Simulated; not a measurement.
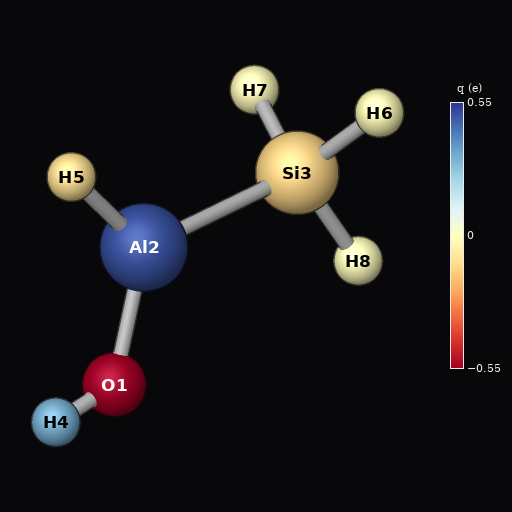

Atoms are coloured by their Mulliken charges. Computed geometry: PBE0-D4/def2-TZVP optimisation. No frequency run is at hand to confirm it as a minimum. Properties computed with RKS PBE0-D4/def2-TZVP.

### Which atom carries the highest charge (most positive or least negative)?

Al2 (0.50 e).

### And the lowest?

O1 (−0.54 e).

Give the Mulliken charges atom by atom.

```
atom  value (e)
  O1      −0.54
 Al2       0.50
 Si3      −0.13
  H4       0.31
  H5      −0.10
  H6      −0.01
  H7      −0.01
  H8      −0.01
```

Mulliken values depend strongly on the basis set and can even reverse the polarity of a bond.

Cost: the PBE0-D4/def2-TZVP relaxation behind this (8 atoms in its input) took 29 s of wall time on 2 threads of Arm Neoverse V2. The host was shared with other jobs. The program was a development build.
